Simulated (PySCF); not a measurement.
# C3H9Bi: NMR shieldings

Wanted: NMR shieldings for C3H9Bi (`[CH3][Bi]([CH3])[CH3]`).

Programs: PySCF 2.14.0, with routines of our own; each step states its level. All values are computed. Atoms count from 0.

4 further runs of the same task are left out: 4 for a known fault of the program.

## Step 1: The starting structure

13 atoms, charge 0, multiplicity 1; geometry from: GFN2-xTB.

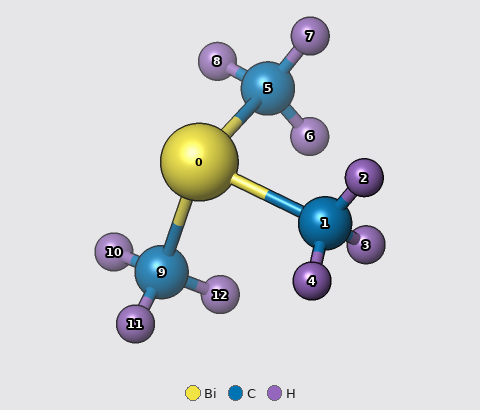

The starting geometry (bismuth yellow, carbon blue, hydrogen purple); sticks join atoms by distance alone.

## Step 2: Geometry optimisation at PBE0-D3(BJ)/def2-SVP

Job settings and geometry (Å):

```
{"job": {"xc": "PBE0", "basis": "def2-SVP", "d3": "d3bj", "grid": 1, "maxiter": 30, "shake": 0.03, "kind": "geom"}, "charge": 0, "multiplicity": 1}
Bi     0.072820    -0.069250     1.325630
C      1.865050    -0.015410     0.024110
H      2.467680     0.815060     0.277090
H      1.698870     0.105640    -1.017290
H      2.409640    -0.952800     0.130090
C     -0.951550     1.644650     0.039750
H     -0.772120     1.380150    -0.995400
H     -0.430400     2.602550     0.238340
H     -2.004700     1.710510     0.316970
C     -0.949160    -1.634600     0.092630
H     -2.040600    -1.626230     0.225800
H     -0.536440    -2.592880     0.371610
H     -0.798460    -1.419490    -1.007140
```

Command:

```
$ OMP_NUM_THREADS=1 python heavy_run.py task.json out
```

One launch serves the whole session: the jobs run in the order shown.

The program printed:

```text
step   0  E = -334.10546020  max force = 0.028434
step   1  E = -334.11393724  max force = 0.008299
step   2  E = -334.11481283  max force = 0.004183
step   3  E = -334.11498530  max force = 0.001604
step   4  E = -334.11500639  max force = 0.000516
step   5  E = -334.11500984  max force = 0.000299
optimisation converged
```

It took 30 s on 1 thread of Arm Neoverse V2, shared host; peak memory 0.47 GiB.

Along the way:

```
step  energy from step 0 (eV)  largest force component (eV/Å)
   0                   0.0000                          1.4621
   1                  -0.2307                          0.4268
   2                  -0.2545                          0.2151
   3                  -0.2592                          0.0825
   4                  -0.2598                          0.0265
   5                  -0.2599                          0.0154
```

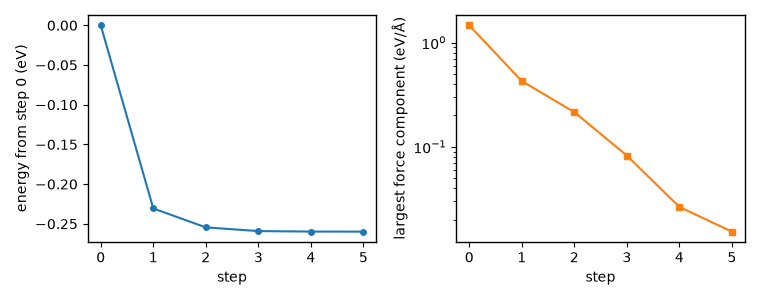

Energy and largest force along the relaxation.

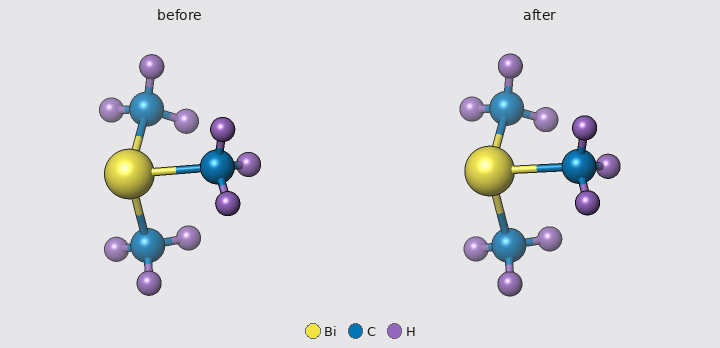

The geometry before (left) and after (right).

Distances of close pairs at the start and the end, largest changes first:

```
  bond  before (Å)  after (Å)  change (Å)
Bi0–C5       2.375      2.273      -0.101
Bi0–C1       2.216      2.274      +0.059
 C1–H2       1.057      1.099      +0.042
 C1–H3       1.062      1.099      +0.037
Bi0–C9       2.239      2.274      +0.035
C9–H12       1.131      1.099      -0.032
C9–H11       1.080      1.099      +0.019
 C5–H6       1.083      1.099      +0.016
```

The next job starts from the end point, and lists it.

```
                         at the end point                value
rotational constants (GHz, main isotopes)  3.254, 3.244, 2.800
                        dipole moment (D)                 0.21
```

## Step 3: NMR shieldings: PBE0/pcSseg-1 Bi:us-x2c-TZVPall-2c, spin–orbit

Job settings and geometry (Å):

```
{"job": {"xc": "PBE0", "basis": {"default": "pcSseg-1", "Bi": "us-x2c-TZVPall-2c"}, "rel": "so", "kind": "hnmr"}, "charge": 0, "multiplicity": 1}
Bi     0.026503    -0.004561     1.292769
C      1.906405    -0.018410     0.012900
H      2.546093     0.832008     0.287356
H      1.622372     0.057667    -1.045605
H      2.456917    -0.954619     0.182471
C     -0.934541     1.646730     0.060540
H     -0.823859     1.411450    -1.007200
H     -0.442865     2.604802     0.281296
H     -2.001787     1.720689     0.313477
C     -0.960928    -1.640293     0.058991
H     -2.044185    -1.631724     0.245757
H     -0.552020    -2.619262     0.346360
H     -0.767474    -1.456576    -1.006922
```

Level: PBE0/pcSseg-1 Bi:us-x2c-TZVPall-2c GIAO NMR shielding, X2C with spin-orbit coupling, screened-nuclear two-electron part, Gaussian nuclei, gas phase.

The program printed:

```text
spin-free SCF
coarse grid: 46544 points
cycle   1  E = -21654.5636871501  dE = -1.116e+00  |g| = 1.375e+00  |ddm| = 6.437e+00
cycle   2  E = -21654.4956893190  dE =  6.800e-02  |g| = 7.018e-01  |ddm| = 1.102e+00
cycle   3  E = -21654.5343736837  dE = -3.868e-02  |g| = 6.272e-01  |ddm| = 1.211e+00
cycle   4  E = -21654.6260978986  dE = -9.172e-02  |g| = 4.886e-02  |ddm| = 5.831e-01
cycle   5  E = -21654.6265154848  dE = -4.176e-04  |g| = 9.227e-03  |ddm| = 4.488e-02
cycle   6  E = -21654.6265240737  dE = -8.589e-06  |g| = 1.231e-03  |ddm| = 9.368e-03
final grid: 97168 points
cycle   7  E = -21654.6024421151  dE = -2.503e-05  |g| = 2.022e-03  |ddm| = 2.705e-03
cycle   8  E = -21654.6024421093  dE =  5.788e-09  |g| = 6.405e-04  |ddm| = 8.001e-04
cycle   9  E = -21654.6024421095  dE = -2.401e-10  |g| = 4.869e-04  |ddm| = 8.280e-04
cycle  10  E = -21654.6024421417  dE = -3.215e-08  |g| = 1.164e-04  |ddm| = 4.911e-04
cycle  11  E = -21654.6024421447  dE = -3.049e-09  |g| = 1.350e-05  |ddm| = 1.045e-04
converged SCF energy = -21654.6024421447
two-component SCF
cycle   1  E = -21639.7876940855  dE = -2.164e+04  |FDS-SDF| = 5.284e+02
cycle   2  E = -21681.4151487148  dE = -4.163e+01  |FDS-SDF| = 2.183e+00
cycle   3  E = -21681.4224793689  dE = -7.331e-03  |FDS-SDF| = 1.167e-01
cycle   4  E = -21681.4227024551  dE = -2.231e-04  |FDS-SDF| = 5.639e-02
cycle   5  E = -21681.4228275305  dE = -1.251e-04  |FDS-SDF| = 1.499e-02
cycle   6  E = -21681.4228551946  dE = -2.766e-05  |FDS-SDF| = 3.277e-03
cycle   7  E = -21681.4228589776  dE = -3.783e-06  |FDS-SDF| = 1.404e-03
cycle   8  E = -21681.4228598348  dE = -8.573e-07  |FDS-SDF| = 3.448e-04
cycle   9  E = -21681.4228598827  dE = -4.785e-08  |FDS-SDF| = 7.303e-05
cycle  10  E = -21681.4228598854  dE = -2.739e-09  |FDS-SDF| = 1.936e-05
converged, E = -21681.4228598854

Field gradients (au) and densities at the nuclei (bohr^-3)
atom        Vxx        Vyy        Vzz        centre      nuclear mean
  0 Bi     3.6613     3.7109    -7.3721    2943275.378    2704462.981
  1 C     -0.0299    -0.0416     0.0715        114.478        114.478
  2 H     -0.1471    -0.1548     0.3020          0.375          0.375
  3 H     -0.1466    -0.1560     0.3026          0.375          0.375
  4 H     -0.1469    -0.1546     0.3015          0.375          0.375
  5 C     -0.0295    -0.0412     0.0707        114.478        114.478
  6 H     -0.1463    -0.1557     0.3020          0.375          0.375
  7 H     -0.1469    -0.1546     0.3015          0.375          0.375
  8 H     -0.1469    -0.1545     0.3014          0.375          0.375
  9 C     -0.0296    -0.0413     0.0709        114.478        114.478
 10 H     -0.1469    -0.1546     0.3015          0.375          0.375
 11 H     -0.1470    -0.1547     0.3016          0.375          0.375
 12 H     -0.1464    -0.1558     0.3022          0.374          0.374
without picture change
  0 Bi                          -8.4353                   7899191.100

Core orbital energies (eV)
atom   shell        mean    spread
  0 Bi 1s       -90444.544   0.000
  0 Bi 2s       -16285.281   0.000
  0 Bi 3s        -3949.134   0.000
  0 Bi 4s         -915.368   0.000
  0 Bi 5s         -162.264   0.000
  0 Bi 6s          -16.926   0.000
  0 Bi 2p1/2    -15641.825   0.000
  0 Bi 2p3/2    -13330.518   0.006
  0 Bi 3p1/2     -3658.502   0.000
  0 Bi 3p3/2     -3138.560   0.015
  0 Bi 4p1/2      -788.650   0.000
  0 Bi 4p3/2      -660.006   0.032
  0 Bi 5p1/2      -117.735   0.000
  0 Bi 5p3/2       -93.052   0.072
  0 Bi 3d3/2     -2663.830   0.260
  0 Bi 3d5/2     -2553.742   0.388
  0 Bi 4d3/2      -453.828   0.049
  0 Bi 4d5/2      -429.523   0.070
  0 Bi 5d3/2       -30.361   0.097
  0 Bi 5d5/2       -27.258   0.155
  0 Bi 4f5/2      -160.032   0.047
  0 Bi 4f7/2      -154.644   0.052

Shielding tensors (ppm)
atom      isotropic    diamagn.    paramagn.     s11        s22        s33       span
  0 Bi    10456.97     8992.09     1464.88   10069.49   10073.13   11228.28    1158.79
  1 C       185.04      248.32      -63.28     155.42     178.87     220.82      65.40
  2 H        30.32       29.37        0.95      24.09      26.51      40.35      16.26
  3 H        29.37       31.21       -1.84      22.54      26.65      38.92      16.37
  4 H        30.29       29.48        0.81      24.08      26.52      40.28      16.20
  5 C       185.33      248.33      -63.00     155.36     178.60     222.04      66.68
  6 H        29.34       31.23       -1.89      22.52      26.60      38.89      16.37
  7 H        30.30       29.43        0.87      24.12      26.48      40.31      16.19
  8 H        30.34       29.45        0.88      24.13      26.50      40.39      16.26
  9 C       185.58      248.32      -62.74     155.41     178.61     222.71      67.30
 10 H        30.33       29.53        0.79      24.07      26.57      40.33      16.26
 11 H        30.34       29.36        0.98      24.10      26.53      40.39      16.29
 12 H        29.33       31.21       -1.88      22.47      26.64      38.89      16.42
```

It took 3.5 min on 1 thread of Arm Neoverse V2, shared host; peak memory 1.5 GiB.

From this job:

```
                       quantity        value
energy from spin-orbit coupling  -26.8204 Eh
```

## Step 4: NMR shieldings: PBE0/pcSseg-1 Bi:us-x2c-TZVPall-2c, spin-free

Settings changed since step 3:

```diff
@@ -1,2 +1,2 @@
-{"job": {"xc": "PBE0", "basis": {"default": "pcSseg-1", "Bi": "us-x2c-TZVPall-2c"}, "rel": "so", "kind": "hnmr"}, "charge": 0, "multiplicity": 1}
+{"job": {"xc": "PBE0", "basis": {"default": "pcSseg-1", "Bi": "us-x2c-TZVPall-2c"}, "rel": "sf", "kind": "hnmr"}, "charge": 0, "multiplicity": 1}
 Bi     0.026503    -0.004561     1.292769
```

Method: PBE0/pcSseg-1 Bi:us-x2c-TZVPall-2c GIAO NMR shielding, spin-free X2C, Gaussian nuclei, gas phase.

The program printed:

```text
spin-free SCF
coarse grid: 46544 points
cycle   1  E = -21654.5636871501  dE = -1.116e+00  |g| = 1.375e+00  |ddm| = 6.437e+00
cycle   2  E = -21654.4956893190  dE =  6.800e-02  |g| = 7.018e-01  |ddm| = 1.102e+00
cycle   3  E = -21654.5343736837  dE = -3.868e-02  |g| = 6.272e-01  |ddm| = 1.211e+00
cycle   4  E = -21654.6260978986  dE = -9.172e-02  |g| = 4.886e-02  |ddm| = 5.831e-01
cycle   5  E = -21654.6265154848  dE = -4.176e-04  |g| = 9.227e-03  |ddm| = 4.488e-02
cycle   6  E = -21654.6265240737  dE = -8.589e-06  |g| = 1.231e-03  |ddm| = 9.368e-03
final grid: 97168 points
cycle   7  E = -21654.6024421151  dE = -2.503e-05  |g| = 2.022e-03  |ddm| = 2.705e-03
cycle   8  E = -21654.6024421093  dE =  5.788e-09  |g| = 6.405e-04  |ddm| = 8.001e-04
cycle   9  E = -21654.6024421095  dE = -2.401e-10  |g| = 4.869e-04  |ddm| = 8.280e-04
cycle  10  E = -21654.6024421417  dE = -3.215e-08  |g| = 1.164e-04  |ddm| = 4.911e-04
cycle  11  E = -21654.6024421447  dE = -3.049e-09  |g| = 1.350e-05  |ddm| = 1.045e-04
converged SCF energy = -21654.6024421447
check of the scalar solution
cycle   1  E = -21654.6024421446  dE = -2.165e+04  |FDS-SDF| = 6.235e+00
cycle   2  E = -21654.6035865937  dE = -1.144e-03  |FDS-SDF| = 3.567e-03
cycle   3  E = -21654.6035865939  dE = -2.692e-10  |FDS-SDF| = 2.214e-05
converged, E = -21654.6035865939

Field gradients (au) and densities at the nuclei (bohr^-3)
atom        Vxx        Vyy        Vzz        centre      nuclear mean
  0 Bi     3.4157     3.4662    -6.8818    2920502.530    2682272.978
  1 C     -0.0264    -0.0388     0.0652        114.474        114.474
  2 H     -0.1471    -0.1549     0.3021          0.375          0.375
  3 H     -0.1465    -0.1562     0.3027          0.375          0.375
  4 H     -0.1469    -0.1547     0.3016          0.375          0.375
  5 C     -0.0260    -0.0384     0.0644        114.474        114.474
  6 H     -0.1462    -0.1558     0.3021          0.374          0.374
  7 H     -0.1469    -0.1547     0.3016          0.375          0.375
  8 H     -0.1469    -0.1546     0.3015          0.375          0.375
  9 C     -0.0262    -0.0385     0.0646        114.474        114.473
 10 H     -0.1469    -0.1547     0.3016          0.375          0.375
 11 H     -0.1469    -0.1548     0.3017          0.375          0.375
 12 H     -0.1463    -0.1560     0.3023          0.374          0.374
without picture change
  0 Bi                          -8.5354                   7900907.110

Core orbital energies (eV)
atom   shell        mean    spread
  0 Bi 1s       -90472.060   0.000
  0 Bi 2s       -16292.144   0.000
  0 Bi 3s        -3951.424   0.000
  0 Bi 4s         -916.152   0.000
  0 Bi 5s         -162.520   0.000
  0 Bi 6s          -17.006   0.000
  0 Bi 2p       -14013.596   0.009
  0 Bi 3p        -3294.197   0.023
  0 Bi 4p         -698.584   0.048
  0 Bi 5p         -100.514   0.104
  0 Bi 3d        -2598.674   0.546
  0 Bi 4d         -439.574   0.079
  0 Bi 5d          -28.632   0.197
  0 Bi 4f         -157.354   0.056

Shielding tensors (ppm)
atom      isotropic    diamagn.    paramagn.     s11        s22        s33       span
  0 Bi     5249.34    10481.57    -5232.23    5147.98    5296.84    5303.18     155.20
  1 C       175.46      248.11      -72.65     165.37     169.17     191.85      26.48
  2 H        30.62       29.31        1.31      24.69      27.00      40.17      15.48
  3 H        30.73       31.17       -0.45      24.87      28.32      38.99      14.12
  4 H        30.63       29.43        1.20      24.70      27.11      40.06      15.36
  5 C       175.67      248.13      -72.46     166.17     169.06     191.78      25.61
  6 H        30.71       31.19       -0.49      24.86      28.29      38.97      14.11
  7 H        30.62       29.38        1.24      24.70      27.05      40.11      15.41
  8 H        30.66       29.39        1.26      24.72      27.06      40.19      15.47
  9 C       175.91      248.11      -72.21     167.11     168.73     191.87      24.76
 10 H        30.66       29.48        1.18      24.71      27.17      40.11      15.40
 11 H        30.64       29.30        1.34      24.70      27.00      40.22      15.52
 12 H        30.70       31.18       -0.48      24.82      28.30      38.97      14.15
```

Wall time 55 s (1 thread of Arm Neoverse V2, shared host); peak memory 1.2 GiB.

## Step 5: Shieldings side by side

```
                                                   run      Bi0     C9     C5     C1    H6   H12    H3     time
step 3, PBE0/pcSseg-1 Bi:us-x2c-TZVPall-2c, spin–orbit  10457.0  185.6  185.3  185.0  29.3  29.3  29.4  3.5 min
 step 4, PBE0/pcSseg-1 Bi:us-x2c-TZVPall-2c, spin-free   5249.3  175.9  175.7  175.5  30.7  30.7  30.7     55 s
```

## Step 6: What came out

| quantity | value |
| --- | --- |
| rotational constants (main isotopes) | 3.25, 3.24, 2.80 GHz |
| energy from spin-orbit coupling (step 3, PBE0/pcSseg-1 Bi:us-x2c-TZVPall-2c, spin–orbit) | -26.8204 Eh |
| shieldings (step 3, PBE0/pcSseg-1 Bi:us-x2c-TZVPall-2c, spin–orbit) | Bi0 10457.0, C1 185.0, C5 185.3, C9 185.6 ppm |
| shieldings (step 4, PBE0/pcSseg-1 Bi:us-x2c-TZVPall-2c, spin-free) | Bi0 5249.3, C1 175.5, C5 175.7, C9 175.9 ppm |

In words: The start was shaken at random, so part of the energy gained undoes that. Relaxing lowered the energy by 0.260 eV in 5 steps; the close pair that moved most is Bi0–C5, from 2.375 to 2.273 Å. A contracted two-component basis is stiff near heavy nuclei, so the absolute shieldings of the heavy atoms from it are rough. In step 3, Bi0 has the widest tensor, 1159 ppm. Bi0 moves most between the runs, by 5208 ppm; the labels say what changes from run to run.
